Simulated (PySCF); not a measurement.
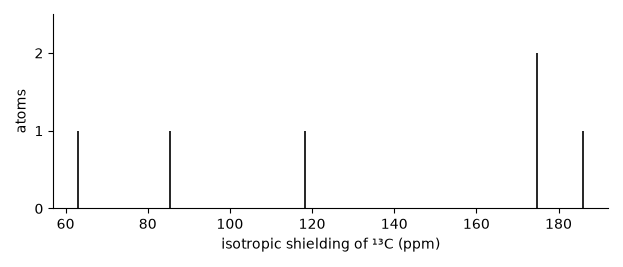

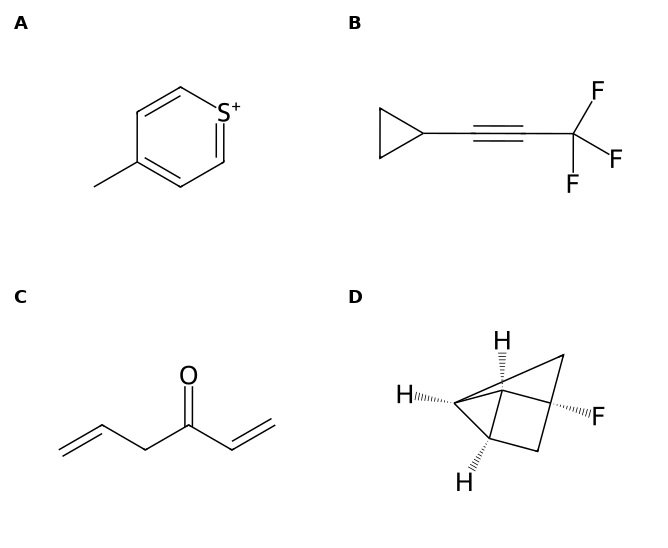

The sticks are computed shieldings of one of the molecules, for one fixed geometry (GFN2-xTB) with near-equal lines merged to their mean. Low shielding means a high chemical shift. Method: GIAO PBE0/pcSseg-1 NMR shielding, non-relativistic, gas phase (PySCF 2.14.0).

Match the spectrum to a structure.

B, `FC(F)(F)C#CC1CC1`. Its 6 C atoms give lines at 63.1, 85.5, 118.3, 174.9 (2 atoms), 185.9 ppm.

Cost: 4 timed runs behind this (PBE0/pcSseg-1 NMR shielding; inputs of 14 to 15 atoms) took 13 to 36 s of wall time each, on one thread of Arm Neoverse V1 or Arm Neoverse V2. The hosts were shared with other jobs.
